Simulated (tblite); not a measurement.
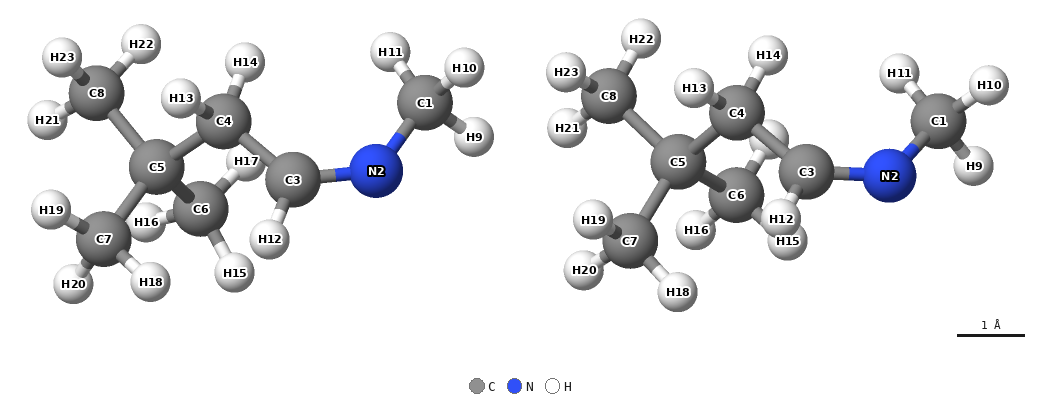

Two geometries of C7H15N, drawn at one scale. One is the start of a relaxation, the other its converged end. The picture is a ball-and-stick view, seen from a free direction.

Theory: GFN2-xTB geometry optimisation, gas phase (tblite). 

Which one is relaxed?

Answer. The right one is the relaxed one. Over 155 geometry steps the energy falls by 48.2 kJ/mol. The largest move after the best rigid fit is that of H15, 0.71 Å. By element the largest moves are H 0.71 Å, C 0.33 Å, N 0.18 Å. Among the contacts that change: C3–C4 1.461 → 1.503 Å, C4–H13 1.135 → 1.093 Å, C1–H9 1.127 → 1.091 Å, C6–H16 1.121 → 1.088 Å. Bond angles that change, for instance: C3–C4–H14 117.5° → 110.6°, C5–C4–H13 102.9° → 108.6°, C5–C8–H22 106.2° → 110.8°. Groups turn about C5–C7 by about 25°.
